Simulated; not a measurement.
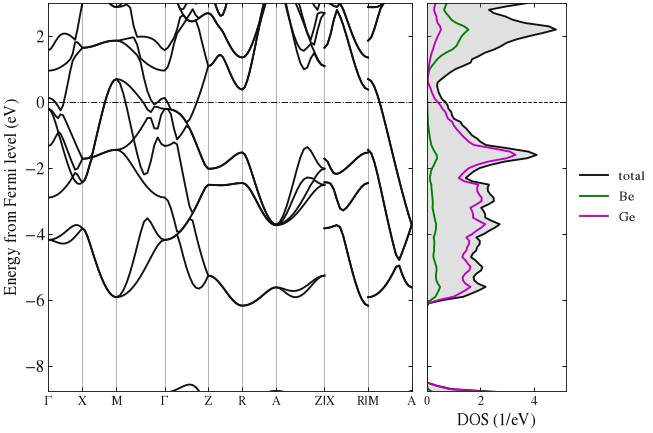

Band structure and density of states. Energies are counted from the Fermi level. The partial curves are projected on Löwdin-orthogonalised atomic shells; they sum to less than the total at higher energies, where shells without a projector contribute.

System: Be$_{2}$Ge, space group P4_2/mnm, 6 atoms in the cell.

```
Be Ge
1.0
     4.87216    0.00000    0.00000
     0.00000    4.87216    0.00000
     0.00000    0.00000    3.80659
Be Ge
4 2
Direct
  0.32424 0.32424 0.00000
  0.17576 0.82424 0.50000
  0.67576 0.67576 0.00000
  0.82424 0.17576 0.50000
  0.00000 0.00000 0.00000
  0.50000 0.50000 0.50000
```

Level of theory: DFT PBE, scalar-relativistic, plane waves, PAW, no spin polarisation, 8×8×10 k mesh, 420 eV cutoff, Gaussian smearing of 0.1 eV.

Metal, semiconductor or insulator?

A metal: 3 bands cross the Fermi level along this path.

Which levels at M lie nearest to the Fermi level?

At M the nearest levels lie 1.44 eV below and 0.70 eV above the Fermi level.

The structure is an invented one, so it need not be a known or stable phase.

The PBE single point behind this (6 atoms in its input) took 1.9 min of wall time on one thread of Arm Neoverse V1, with a peak memory of 0.52 GiB. Launch command: `dft run input.yaml --threads 1 --pin off --max-ram 2048MiB --backend cpu --events-out ev --progress --plain --runs-dir out`. The host was shared, and the program was a development build.
